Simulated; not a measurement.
**What other settings do to the phonons of SbAs (model cell, started as zinc blende)**

Which inputs matter for the phonons of SbAs (model cell, started as zinc blende), and which break the run?

Program: an electronic-structure code. Level of theory: DFT PBEsol, scalar-relativistic, plane waves, PAW. Results are calculated unless marked as measured.

The structure was built from a prototype and need not be the compound's stable phase.

## (1) The starting structure

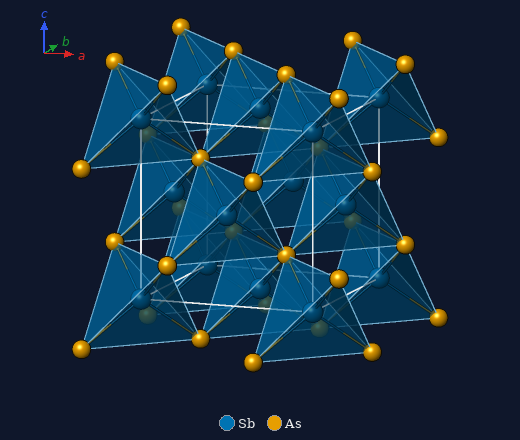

Start, viewed slightly off an axis; antimony blue, arsenic orange. This picture shows the conventional cell, with its axes. Some periodic images of atoms are drawn too.

## (2) Zone-centre response

The cell comes from relaxations at this level that are not shown. The zone centre comes first: it holds the modes that light can see, as far as symmetry allows. No field response is asked, since the mesh shows no gap.

The input, input.yaml:

```yaml
crystal:
  lattice:
    - [0.0, 3.2138340659, 3.2138340659]
    - [3.2138340659, 0.0, 3.2138340659]
    - [3.2138340659, 3.2138340659, 0.0]
  atoms:
    - { symbol: Sb, position: [0.0, 0.0, 0.0] }
    - { symbol: As, position: [0.25, 0.25, 0.25] }
kpoints:
  mp_grid: { grid: [12, 12, 12] }
hamiltonian:
  xc: pbesol
scf:
  occupations: { method: methfessel_paxton, width: 0.2 }
output:
  eigenvalues: true
phonons:
  method: dfpt
```

Run with:

```sh
dft run input.yaml --threads 4 --pin off --max-ram 7168MiB --backend cpu --events-out ev --progress --plain --runs-dir out
```

Numbers of over 12 decimals in the logs are rounded to 6 here.

The program printed:

```text
zone centre: on kpoints.mp_grid the ground state, and the responses unless they are solved on pairs of k-points, stand on 163 of the mesh's 1728 k-points, reduced under 8 symmetry operations, with k and −k counted as one. Each operation leaves every solved displacement unchanged or reverses it
Engine: dft, aarch64-unknown-linux-gnu
Pseudopotentials: kind: paw
Pseudopotential: Sb, paw, valence charge 15, recommended cutoff 420 eV (normal), Sb.paw
Pseudopotential: As, paw, valence charge 15, recommended cutoff 420 eV (normal), As.paw
Functional definition: PBEsol
  exchange = pbesol_x
  correlation = pbesol_c
Crystal: 2 atoms, lattice volume = 66.390 Å³
Basis set: ecut = 420 eV, 1291 PW (Γ), exchange–correlation on 64×64×64 points (8 copies of the dense FFT grid, shifted against one another)
Bands: 19, of which v1, the nominal top of the filled ones, is band 15 counted from 1 (14 counted from 0)
Symmetry: 24 space group operations
k-points: 163 of 1728 (irreducible under 8 space group operations, time reversal used)
Non-local potential: Sb, projectors of the file, l = 0: 2, l = 1: 2, l = 2: 2, l = 3: 2
Non-local potential: As, projectors of the file, l = 0: 2, l = 1: 2, l = 2: 3, l = 3: 1
PAW form: soft (Blöchl's): semilocal exchange-correlation on the pseudo side does not see the compensation charge
PAW frozen core: Sb, regenerated for the run's functional, and the local potential with it (the file was generated under x = pbe(κ = 0.804, μ = 0.219515), c = pbe(β = 0.066725))
PAW frozen core: As, regenerated for the run's functional, and the local potential with it (the file was generated under x = pbe(κ = 0.804, μ = 0.219515), c = pbe(β = 0.066725))
PAW one-centre angular grid: Sb, 590 points (default); XC on 64 Gauss nodes
PAW one-centre angular grid: As, 590 points (default); XC on 64 Gauss nodes
Initial density: superposition of atomic densities (neutral atoms: chi_scale 0, normalization atom), corrected by the library's trained network
Initial wavefunctions: pseudopotential atomic-orbital guess
Functional: x = pbesol(κ = 0.804, μ = 0.123457), c = pbesol(β = 0.046)
SCF iter   1: F=—  HF=-11220.374723 eV  |F-HF|=—  |Δ(HF+E_count)|=         —  Δρ=2.06e-3  dr2=3.73e-3  ethr=1.77e-3  ⟨swp⟩=5.3  Hψ=14729  notcnv=0
preconditioner: auto → Kerker (q_TF=auto, 2.390 Å⁻¹)  [metal: Δε(μ)=0.113 eV  Ē_g=8.763 eV  σ=0.200 eV  W_gap=0.45  n_scr=14 (ndim 8)  ℏωp=14.4 eV  f_vac=0.108  D(μ)=0.90/eV (n_scr^D=0)]
SCF iter   2: F=—  HF=-11220.372894 eV  |F-HF|=—  |Δ(HF+E_count)|=   1.83e-3  S|Δr|=    0.00e0  Δρ=1.19e-3  dr2=1.01e-3  ethr=1.24e-5  ⟨swp⟩=2.4  Hψ=6837  notcnv=0
SCF iter   3: F=—  HF=-11220.372831 eV  |F-HF|=—  |Δ(HF+E_count)|=   6.29e-5  S|Δr|=    0.00e0  Δρ=3.33e-4  dr2=1.57e-4  ethr=3.35e-6  ⟨swp⟩=2.0  Hψ=4573  notcnv=0
SCF iter   4: F=—  HF=-11220.372835 eV  |F-HF|=—  |Δ(HF+E_count)|=   4.30e-6  S|Δr|=    0.00e0  Δρ=1.78e-4  dr2=5.09e-5  ethr=5.24e-7  ⟨swp⟩=1.4  Hψ=3169  notcnv=0
SCF iter   5: F=—  HF=-11220.372846 eV  |F-HF|=—  |Δ(HF+E_count)|=   1.02e-5  S|Δr|=    0.00e0  Δρ=5.85e-5  dr2=5.39e-6  ethr=1.70e-7  ⟨swp⟩=2.0  Hψ=3605  notcnv=0
SCF iter   6: F=—  HF=-11220.372850 eV  |F-HF|=—  |Δ(HF+E_count)|=   4.61e-6  S|Δr|=    0.00e0  Δρ=2.60e-5  dr2=3.38e-7  ethr=1.80e-8  ⟨swp⟩=2.0  Hψ=5558  notcnv=0
SCF iter   7: F=—  HF=-11220.372850 eV  |F-HF|=—  |Δ(HF+E_count)|=   3.46e-7  S|Δr|=    0.00e0  Δρ=1.30e-5  dr2=8.66e-8  ethr=1.13e-9  ⟨swp⟩=2.0  Hψ=5558  notcnv=0
SCF iter   8: F=—  HF=-11220.372850 eV  |F-HF|=—  |Δ(HF+E_count)|=   1.89e-7  S|Δr|=    0.00e0  Δρ=2.30e-6  dr2=2.87e-9  ethr=2.89e-10  ⟨swp⟩=3.0  Hψ=4812  notcnv=0
SCF iter   9: F=—  HF=-11220.372850 eV  |F-HF|=—  |Δ(HF+E_count)|=   2.96e-9  S|Δr|=    0.00e0  Δρ=4.70e-7  dr2=1.65e-10  ethr=9.58e-12  ⟨swp⟩=2.0  Hψ=5594  notcnv=0
SCF iter  10: F=—  HF=-11220.372850 eV  |F-HF|=—  |Δ(HF+E_count)|=  6.55e-11  S|Δr|=    0.00e0  Δρ=1.33e-7  dr2=2.50e-11  ethr=1.00e-12  ⟨swp⟩=2.0  Hψ=5549  notcnv=0
SCF iter  11: F=-11220.372850 eV  HF=-11220.372850 eV  |F-HF|=1.82e-12  |Δ(HF+E_count)|=  2.55e-11  S|Δr|=    0.00e0  Δρ=5.31e-8  dr2=4.46e-12  ethr=1.00e-12  ⟨swp⟩=5.7  Hψ=12153  notcnv=0
SCF 1 converged in 11 iterations: F = -11220.372850 eV  dr2 = 4.46e-12
  greatest PAW one-centre occupation: 0.999 electrons in one spin orbital (limit 2), on the As atom at site 1 (counted from 0), in its partial waves of l = 2
DFPT response loops at Γ: preconditioner auto → Kerker (q_TF=auto, 2.390 Å⁻¹) (partly filled bands, converged f_vac=0.104); β = 1.00, the filter's whole step (`scf.mixing.beta` (0.50) is not read by the response loops under this deck's `scf.mixing.preconditioner`; to damp them name `kerker` or `kerker_dos`, under which they read `scf.mixing.beta`, and type it under 1.00, their step now; both keys bind the ground state too); Broyden in place of MSR1
SCF converged after 11 iterations
Stability not checked: this state was not tested for a lower state beside it, because cold or Methfessel-Paxton smearing, or corrected tetrahedra, fill the levels in a way that the test cannot read (fill_not_monotonic; see scf.lower_state_search)
Free energy (F): -11220.372850 eV
Harris-Foulkes:  -11220.372850 eV  (|F-HF|=1.82e-12)
Internal energy: -11220.374364 eV  (E = F + TS)
E sigma→0 (E₀):  -11220.373229 eV
Entropy (-TS):   0.001514 eV (0.757 meV/atom)
Fermi energy:    6.865270 eV
--- Per-component energies (eV) ---
  E_band       = -499.035802
  E_kinetic    = 308.669761
  E_local      = -3939.389810  (includes V_loc(G=0)·N_el)
  E_nonlocal   = -305.424064
  E_hartree    = 1935.475589
  E_xc         = -215.232565
  E_vxc        = -174.438740  (∫ρ·V_xc dr)
  E_paw        = -6290.510665  (= ΣΔE_a)
  E_vpaw       = -259.404162  (= ΣTr[D̂ρ^β])
  E_aug_tail   = 0.000006  (compensation charges beyond the density's cutoff)
  E_ewald      = -2715.260902
  E_core_change = 1.298286  (= ΣΔE_core)
  E_smearing   = 0.001514  (= −TS)
  E_closure    = -0.000000  (closes the sum)
  Σ components = -11220.372850   (vs F -11220.372850, Δ=0.00e0)
--- Band table (eV; the first three rows and the last of 163) ---
  k-point 0: bands = [... 11 lower, 1.4607, 4.9267, 4.9267, 4.9267, 7.5660, 7.5660, 7.5660, 11.2326]
  k-point 1: bands = [... 11 lower, 1.1930, 4.8392, 4.8392, 4.9665, 7.6830, 7.6931, 7.6931, 11.5370]
  k-point 2: bands = [... 11 lower, 0.5469, 4.6338, 4.6338, 4.9441, 7.9947, 7.9947, 8.1350, 12.2410]
  k-point 162: bands = [... 11 lower, -2.6560, 2.6533, 2.6742, 7.8304, 7.9965, 9.3453, 10.1181, 13.1740]
--- Phonons (Γ-DFPT): 2 representative perturbations + reference, on 163 of 1728 k-points (Σ response iterations 6) ---
  k mesh reduced under 8 symmetry operations, with k and −k counted as one. Each operation leaves every solved displacement unchanged or reverses it
  ASR residual: 1.164e-5 → 0.000e0 eV/Å²; symmetrization residual: 8.096e-6 eV/Å²
  ASR residual per site (eV/Å²): 1.16e-5 1.94e-6
  Γ frequencies (cm⁻¹): 0.00 0.00 0.00 174.65 174.65 174.65
  non-analytic LO–TO correction: not included (Born effective charges unavailable; polar crystals: no LO–TO splitting at Γ)
```

Elapsed: 15 s, on 4 threads of Arm Neoverse V2, shared host; peak memory 0.89 GiB.

This step gave:

```
volume per atom                                         : 33.19 Å³
gap on the k-mesh                                       : 0 eV
sum-rule residual before enforcement                    : 1.16e-5 eV/Å²
point group                                             : -43m
highest optical mode at the zone centre (no LO-TO term) : 174.7 cm⁻¹
lowest optical zone-centre mode                         : 174.7 cm⁻¹
```

Patterns of degenerate modes are one choice out of their space. The modes at Γ (shares of kinetic energy by element, %):

| mode | frequency (cm⁻¹) | symmetry | Sb % | As % |
| --- | --- | --- | --- | --- |
| 1 | 0.0 | acoustic | 62 | 38 |
| 2 | 0.0 | acoustic | 62 | 38 |
| 3 | 0.0 | acoustic | 62 | 38 |
| 4 | 174.7 | T2 | 38 | 62 |
| 5 | 174.7 | T2 | 38 | 62 |
| 6 | 174.7 | T2 | 38 | 62 |

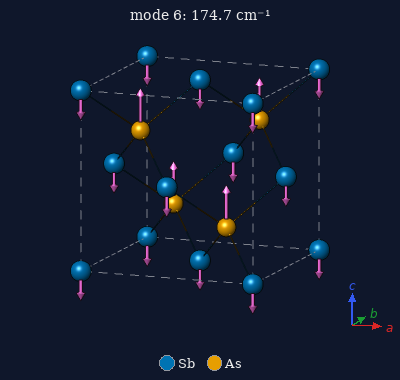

Displacement patterns of mode 6 at Γ; arrows are exaggerated. Bonds to atoms that aren't drawn are left out. Some periodic images of atoms are drawn too.

Before it was imposed, the acoustic sum rule was missed by 1.2e-5 eV/Å². Small misses are needed for a sound result but don't prove that mesh and cutoff are converged. The lowest optical mode is real, 175 cm⁻¹.

## (3) The dispersion

Stability and thermal properties need the whole zone. Linear response on a 4×4×4 q mesh gives force constants as far as a supercell of that size would.

Changes to input.yaml since step 2:

```diff
@@ -18 +18,8 @@
   method: dfpt
+  qmesh: [4, 4, 4]
+  temperatures: { t_max: 1000, t_step: 50 }
+  qpath:
+    path:
+      - [[0.0, 0.0, 0.0], [-0.5, -0.5, 0.0], [-0.375, -0.375, 0.25]]
+      - [[-0.375, 0.0, 0.375], [0.0, 0.0, 0.0], [0.0, 0.0, 0.5], [-0.5, -0.25, 0.25], [-0.5, -0.5, 0.0]]
+    npoints: 10
```

The program printed:

```text
Warning: phonons: the dynamical matrix that this run interpolates holds no multipole term above the dipole-dipole one, and a site of this crystal is no centre of inversion, so its interpolated transverse optical and acoustic branches and sound speeds can stay off near Gamma, and the density of states and the thermodynamics with them. What a run solves at a wave vector of phonons.qpoints, Gamma apart, where the deck admits one, is free of this, and under fd what a larger phonons.supercell samples
[...]
Crystal: 2 atoms, lattice volume = 66.390 Å³
Basis set: ecut = 420 eV, 1291 PW (Γ), exchange–correlation on 64×64×64 points (8 copies of the dense FFT grid, shifted against one another)
Bands: 19, of which v1, the nominal top of the filled ones, is band 15 counted from 1 (14 counted from 0)
Symmetry: 24 space group operations
k-points: 72 of 1728 (time reversal used)
[...]
SCF iter   1: F=—  HF=-11220.374746 eV  |F-HF|=—  |Δ(HF+E_count)|=         —  Δρ=2.06e-3  dr2=3.73e-3  ethr=1.77e-3  ⟨swp⟩=5.3  Hψ=6481  notcnv=0
[...]
SCF iter  11: F=-11220.372850 eV  HF=-11220.372850 eV  |F-HF|=3.64e-12  |Δ(HF+E_count)|=  2.73e-11  S|Δr|=    0.00e0  Δρ=5.27e-8  dr2=4.36e-12  ethr=1.00e-12  ⟨swp⟩=5.7  Hψ=5361  notcnv=0
SCF 1 converged in 11 iterations: F = -11220.372850 eV  dr2 = 4.36e-12
[...]
iter 1 solved again at ethr=1.64e-7 eV; its pass at ethr=3.10e-3 eV (dr2=4.92e-5 eV) is discarded
SCF iter   1: F=—  HF=-11220.372850 eV  |F-HF|=—  |Δ(HF+E_count)|=         —  Δρ=1.01e-6  dr2=2.81e-10  ethr=1.64e-7  ⟨swp⟩=2.9  Hψ=9884  notcnv=0
eigensolver tolerance schedule: the retry pair's looser diagonalisation over-reported the residual by 174943.95 of it (diagonalisation noise at an unbounded share of the residual, at the tolerance the schedule requests for it); recorded, not acted on — ethr = c·dr2/N_el stays at c = 1.0e-1
[...]
SCF iter   2: F=—  HF=-11220.372850 eV  |F-HF|=—  |Δ(HF+E_count)|=   2.79e-7  S|Δr|=    0.00e0  Δρ=5.25e-7  dr2=6.87e-11  ethr=1.00e-12  ⟨swp⟩=3.9  Hψ=3856  notcnv=0
[...]
SCF iter   4: F=-11220.372850 eV  HF=-11220.372850 eV  |F-HF|=1.82e-12  |Δ(HF+E_count)|=  1.09e-11  S|Δr|=    0.00e0  Δρ=1.84e-7  dr2=9.81e-12  ethr=1.00e-12  ⟨swp⟩=1.8  Hψ=3747  notcnv=0
SCF 2 converged in 4 iterations: F = -11220.372850 eV  dr2 = 9.81e-12
phonons: the bands overlap, so this run is a metal and interpolates without the dipole-dipole term. If the crystal is really an insulator or semiconductor, its LO-TO splitting is missing
NSCF: frozen V_eff on 72 k-points
WARN: eigensolver did not converge in 3 slots of this pass, the one above among them; of largest residual over every band (k=15): 1 band(s) unlocked (lowest unlocked band 18, counted from 0; max residual 8.54e-6 eV among the unlocked bands, 8.54e-6 eV over every band); of lowest unlocked band (k=15): band 18
[...]
DFPT response loops at q = (0, 0, 0) (fractional): preconditioner auto → Kerker (q_TF=auto, 2.390 Å⁻¹) (partly filled bands, converged f_vac=0.104); β = 1.00, the filter's whole step (`scf.mixing.beta` (0.50) is not read by the response loops under this deck's `scf.mixing.preconditioner`; to damp them name `kerker` or `kerker_dos`, under which they read `scf.mixing.beta`, and type it under 1.00, their step now; both keys bind the ground state too); Broyden in place of MSR1
[...]
SCF converged after 11 iterations
[...]
Free energy (F): -11220.372850 eV
[...]
Internal energy: -11220.374364 eV  (E = F + TS)
E sigma→0 (E₀):  -11220.373229 eV
Entropy (-TS):   0.001514 eV (0.757 meV/atom)
Fermi energy:    6.865270 eV
[...]
--- Band table (eV; the first three rows and the last of 72) ---
  k-point 0: bands = [... 11 lower, 1.4607, 4.9267, 4.9267, 4.9267, 7.5660, 7.5660, 7.5660, 11.2326]
  k-point 1: bands = [... 11 lower, 1.1930, 4.8392, 4.8392, 4.9665, 7.6830, 7.6931, 7.6931, 11.5370]
  k-point 2: bands = [... 11 lower, 0.5469, 4.6338, 4.6338, 4.9441, 7.9947, 7.9947, 8.1350, 12.2410]
  k-point 71: bands = [... 11 lower, -2.6560, 2.6533, 2.6742, 7.8304, 7.9965, 9.3453, 10.1181, 13.1740]
--- Phonons (Γ-DFPT): 2 representative perturbations + reference (Σ response iterations 6) ---
  ASR residual: 1.183e-5 → 0.000e0 eV/Å²; symmetrization residual: 8.296e-6 eV/Å²
  ASR residual per site (eV/Å²): 1.18e-5 2.32e-6
  Γ frequencies (cm⁻¹): 0.00 0.00 0.00 174.65 174.65 174.65
--- Phonons (arbitrary-q DFPT): 8 irreducible q on the 4×4×4 mesh ---
  q = [0.0000, 0.0000, 0.0000] (star 1, of the zone-centre solve; hermiticity 3.19e-6, symmetrization 2.79e-12): -0.00 -0.00 0.00 174.65 174.65 174.65
  q = [0.0000, 0.0000, 0.2500] (star 8, 2 solved perturbations on 936 of 1728 k-point pairs; hermiticity 7.26e-6, symmetrization 6.37e-12): -29.11 -29.11 36.53 151.91 157.94 157.94
[...]
q = [0.0000, 0.2500, 0.2500] (star 6, 4 solved perturbations in 1608 linear systems a pass and spin channel, the states on 510 of 1728 k-point pairs; hermiticity 1.00e-5, symmetrization 1.51e-12): -48.60 -48.60 59.94 138.44 138.44 145.46
[...]
sum rule: each row above includes the acoustic sum rule's correction from the zone centre's row sums; it moved no ω² by more than (0.16 cm⁻¹)²
  mesh force constants: q→R imaginary residual 1.91e-18; ASR residual 1.183e-5 → 0.000e0 eV/Å²; symmetrization residual 3.109e-15 eV/Å²
  interpolated dispersion: 62 rows × 6 modes
  density of states and harmonic sums: on the 20×20×20 q-mesh, interpolated from the force constants of a 4×4×4 supercell (no non-analytic term)
  largest difference from the sums on the solved wave vectors: F 3.53e-3 eV, S 4.86e-6 and C_V 1.33e-6 eV/K
  zero-point energy: 0.030094 eV/cell   skipped modes (ω ≤ 0): 513, of them read as no rigid motion or as one in doubt: 510 (2.000e0 modes/cell left out, lowest -51.20 cm⁻¹)   left out of the sums: 3.33e-1 of the cell's modes: C_V's classical limit lies that fraction below 3 k_B per atom; for a crystal, a wire or a layer, F and S can be off by more, and a phonons.interpolated_qmesh denser along its periods is the remedy for the sampling
```

It took 6.4 min on 4 threads; peak memory 4.1 GiB.

This step gave:

```
sum-rule residual before enforcement                    : 1.18e-5 eV/Å²
lowest frequency on the path                            : -51.15 cm⁻¹
highest frequency on the path or at a solved wavevector : 174.7 cm⁻¹
lowest mode on the q mesh (acoustic modes at Γ apart)   : -49.33 cm⁻¹
```

Frequencies (cm⁻¹) solved at each irreducible wavevector; negative means imaginary. Frequencies by wavevector, by row:

| q in reciprocal lattice units | star | mode 1 | mode 2 | mode 3 | mode 4 | mode 5 | mode 6 |
| --- | --- | --- | --- | --- | --- | --- | --- |
| 0 0 0 | 1 | 0 | 0 | 0 | 174.7 | 174.7 | 174.7 |
| 0 0 0.25 | 8 | -29.1 | -29.1 | 36.5 | 151.9 | 157.9 | 157.9 |
| 0 0 -0.5 | 4 | -15.3 | -15.3 | 80.4 | 126.4 | 151.1 | 151.1 |
| 0 0.25 0.25 | 6 | -48.6 | -48.6 | 59.9 | 138.4 | 138.4 | 145.5 |
| 0 0.25 -0.5 | 24 | -40 | -32 | 93.5 | 120.7 | 128.8 | 136.1 |
| 0 0.25 -0.25 | 12 | -49.3 | -27.1 | 84.2 | 137.4 | 138.3 | 143.1 |
| 0 -0.5 -0.5 | 3 | -19 | -19 | 96.3 | 99.2 | 99.2 | 107.3 |
| 0.25 -0.5 -0.25 | 6 | -30.7 | -25.7 | 103.4 | 114.8 | 121 | 123.5 |

Symmetry leaves 8 wavevectors to solve. The lowest mode among them, the acoustic zeros apart, lies at q = (0, 0.25, -0.25) and is imaginary, 49.3i cm⁻¹, so the energy falls along it.

(Continued in part 2 of 2.)

[Logs are printed without paths, hosts, clocks, repeated set-up lines and the standing remarks that a program may print on its own settings, such as how far it seeks lower states.]

[Hosts, paths, dates, database ids (printed as entryN), source tags and the programs' standing remarks are cut or masked in the printed files.]
